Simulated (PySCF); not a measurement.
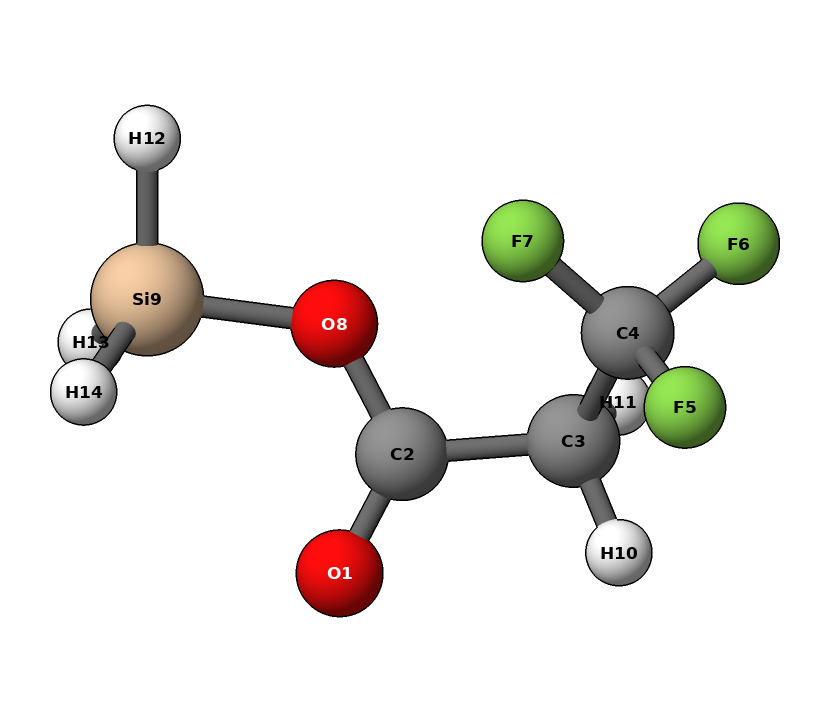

Geometry: an image of a reaction path computed with GFN2-xTB, not a minimum. Properties computed with GIAO PBE0/pcSseg-1 NMR shielding, non-relativistic, gas phase (PySCF 2.14.0). Principal shieldings σ11 ≤ σ22 ≤ σ33, span Ω = σ33 − σ11, skew κ = 3(σiso − σ22)/Ω.

Give the shielding tensors of the Si atoms.

```json
{"atom": "Si9", "σ11": "358.6", "σ22": "359.2", "σ33": "439.1", "σiso": "385.7", "Ω": "80.5", "κ": "0.98"}
```

Shieldings and span in ppm.

Run time: the PBE0/pcSseg-1 NMR shielding run behind this (14 atoms in its input) took 22 s on one thread of Arm Neoverse V1, with a peak memory of 0.9 GiB. The host was shared with other jobs.
